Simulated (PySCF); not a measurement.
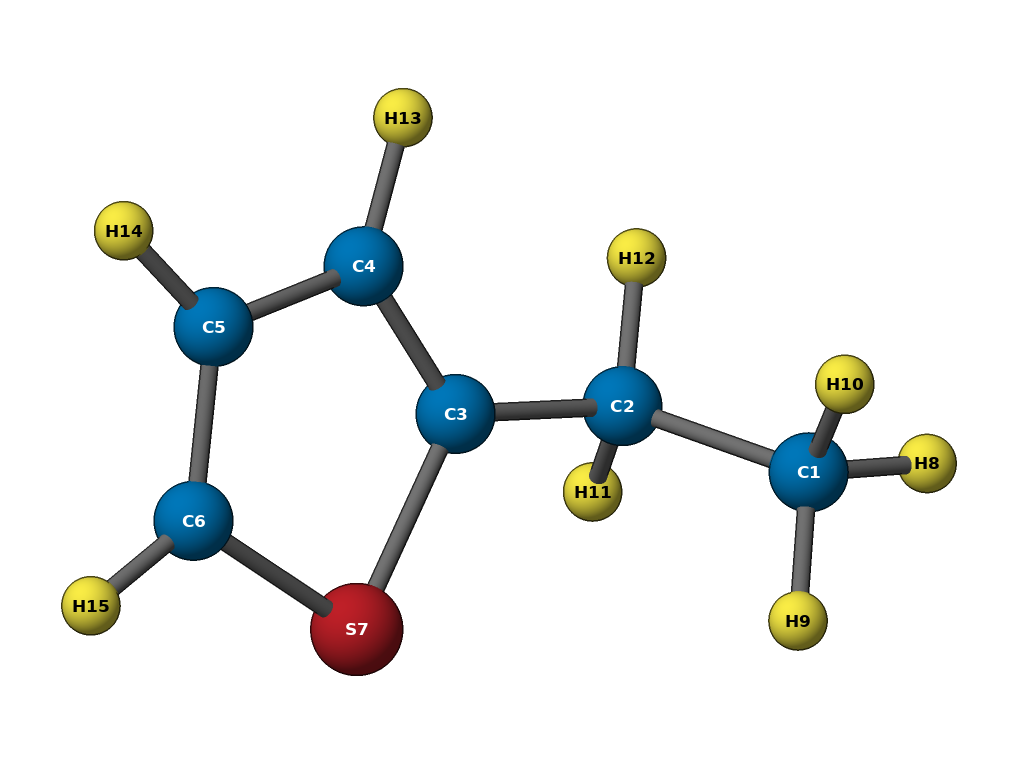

The questions are on isotropic NMR shieldings of the C atoms. The computed structure is the end point of a PBE0-D3(BJ)/def2-SVP optimisation. No frequency run is at hand to confirm it as a minimum. Properties computed with GIAO PBE0/pcSseg-1 NMR shielding, non-relativistic, IEF-PCM chloroform (PySCF 2.14.0).

Give the isotropic NMR shieldings of the C atoms atom by atom.

```csv
atom,σ (ppm)
C1,163.0
C2,157.5
C3,26.6
C4,55.1
C5,52.8
C6,52.2
```

The PBE0/pcSseg-1 NMR shielding run behind this (15 atoms in its input) took 19 s (wall time) on one thread of Intel Xeon Platinum 8375C, with a peak memory of 0.87 GiB. The host was shared with other jobs, which can slow a run.
